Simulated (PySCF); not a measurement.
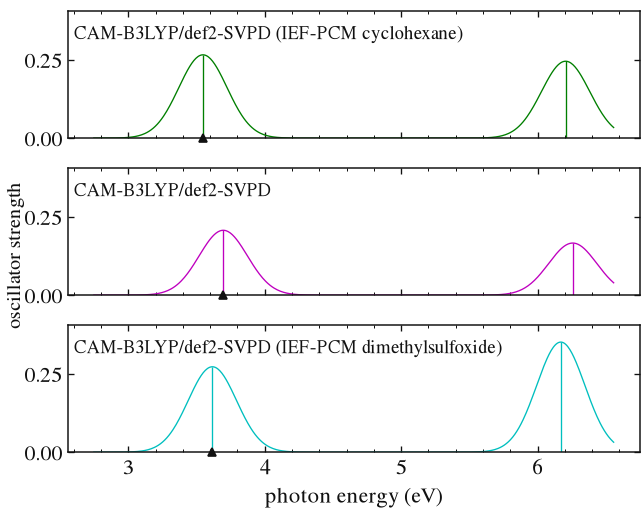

Vertical TDDFT spectra of C₂HAl (aluminum acetylene), SMILES C#[C][Al], singlet at one geometry and several levels (PySCF 2.14.0, at a PBE0-D3(BJ)/def2-SVP geometry (no frequency check)); sticks with Gaussians of 1/e half-width 0.25 eV, the triangle marks S1, which has the same leading orbital pair at all these levels. Only the lowest states were computed, so the high end is incomplete. States within 0.01 eV of each other are merged, with their strengths summed. The highest state may be half of a pair whose partner wasn't computed.

**Order the levels by their S1 energy.**

From lowest to highest: CAM-B3LYP/def2-SVPD (IEF-PCM cyclohexane) 3.55 eV, CAM-B3LYP/def2-SVPD (IEF-PCM dimethylsulfoxide) 3.62 eV, CAM-B3LYP/def2-SVPD 3.70 eV; a spread of 0.15 eV.

Caveats, for all or some of the runs: core orbitals are frozen in the response.

Timing: 3 timed runs behind this (TDDFT CAM-B3LYP/def2-SVPD; inputs of 4 atoms) needed 1.8 to 2.1 s of wall time each, on one thread of Arm Neoverse V1. The hosts were shared with other jobs, which can slow a run.
